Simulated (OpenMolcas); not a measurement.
**Predicting a hybrid from its neighbours: C2H2Cl2 (cis-1,2-Dichloroethene)**

The species is C2H2Cl2 (6 atoms), meant as a singlet with charge 0. SMILES: `Cl/C=C\Cl`. The shape is that of a PBE0-D4/def2-TZVP optimisation.

The dipole moment y, in D, basis 6-311+G(d,p); a is the functional's share of exact exchange. Programs: OpenMolcas 26.06.

```
functional     program     a  y (D)
    r2SCAN  OpenMolcas     0   1.85
    revPBE  OpenMolcas     0   1.74
     B3LYP  OpenMolcas   0.2      ?
      PBE0  OpenMolcas  0.25   1.89
     BHLYP  OpenMolcas   0.5   2.01
```

**Question.** Fit y = c + s·a to the known rows and predict B3LYP.

**Answer.** 
1. Means of the 4 rows: a = 0.1875, y = 1.873.
2. Σ(Δa)² = 0.17188, Σ(Δa·Δy) = 0.073125, so the slope is 0.073125/0.17188 = 0.42544.
3. Intercept: 1.873 − (0.42544) × 0.1875 = 1.793. The largest residual of the fit is 0.057.
4. B3LYP: 1.793 + (0.42544) × 0.2 = 1.88 D.

The run gave 1.86 D, so the prediction is off by +0.02 D, within the scatter of the fit. More exact exchange makes the molecule more polar here. The rows mix families of semi-local functionals, which the line can't see. The measured value is 1.90 D (NIST CCCBDB); in this basis the line meets it at a = 0.25.

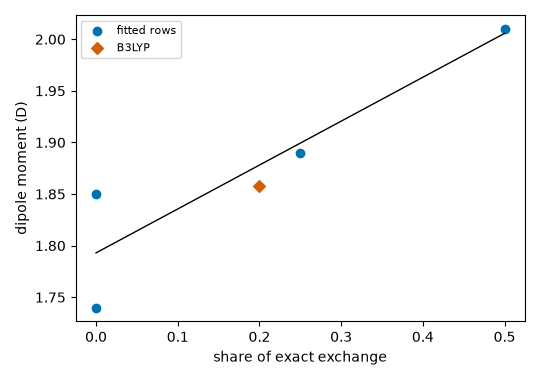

The fitted line, with the withheld row.

Timing: 5 timed runs behind this (inputs of 6 atoms) took 37 to 54 s of wall time each (median 41 s), on one thread of Arm Neoverse V2. Launch command of the longest: `pymolcas test.input > test.log`. The hosts were shared, so the times are rough.
